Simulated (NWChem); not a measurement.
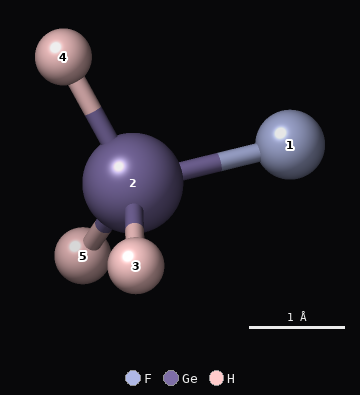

Fig. 1: The structure (ball-and-stick view, seen at a tilt; atoms are numbered from 1 in the order of the input). Sticks mark near contacts. Bond lengths as drawn: F–Ge 1.74 Å and Ge–H 1.53 Å.

**GeH$_{3}$F (charge +1): single-point calculation**

- system: GeH$_{3}$F, charge +1, multiplicity 2
- method: B3LYP/aug-cc-pVDZ, UKS (NWChem 7.3.0)

The run did not end well. The geometry is that of the parent species in another charge or spin state. The geometry comes from this level: PBE0-D4/def2-TZVP.

**Input**
```python
from ase import Atoms
from ase.calculators.nwchem import NWChem

mol = Atoms('FGeHHH', positions=[
    [-1.046500, 0.474300, 1.162200],
    [0.068200, -0.041600, -0.072800],
    [1.331000, -0.512000, 0.658600],
    [-0.627800, -1.178000, -0.831200],
    [0.325100, 1.183600, -0.958100],
])

calc = NWChem(
    label='geom',
    theory='dft',
    memory='2200 mb',
    basis='aug-cc-pVDZ',
    basispar='spherical bse',
    charge=1,
    dft={'xc': 'b3lyp', 'mult': '2', 'grid': 'xfine', 'convergence': 'energy 1e-08', 'iterations': '100', 'mulliken': None, 'print': 'low'},
    task='energy',
)
mol.calc = calc

print("Total energy (eV):", round(mol.get_potential_energy(), 6))
```

**File geom.nwi**
```
title "geom"

permanent_dir geom

scratch_dir geom

start geom

geometry units angstrom nocenter noautosym noautoz
  F  -1.0465000000000000e+00 4.7430000000000000e-01 1.1621999999999999e+00
  Ge 6.8199999999999997e-02 -4.1599999999999998e-02 -7.2800000000000004e-02
  H  1.3310000000000000e+00 -5.1200000000000001e-01 6.5859999999999996e-01
  H  -6.2780000000000002e-01 -1.1779999999999999e+00 -8.3120000000000005e-01
  H  3.2510000000000000e-01 1.1836000000000000e+00 -9.5809999999999995e-01
end

charge 1

memory 2200 mb

basis spherical bse noprint
   * library aug-cc-pVDZ
end

dft
  xc b3lyp
  mult 2
  grid xfine
  convergence energy 1e-08
  iterations 100
  mulliken
  print low
end

task dft energy
```

Hardware: 1 thread of Intel Xeon (Granite Rapids), 16 GiB of memory available, shared host.

Command:
```bash
export ASE_NWCHEM_COMMAND="nwchem PREFIX.nwi > PREFIX.nwo"
python run.py
```

**What the run reported**

```tsv
quantity	value
outcome	stopped at the time limit
wall time	6.7 min
peak memory	0.077 GiB
```

The run was cut off by its time limit, so the output is incomplete.
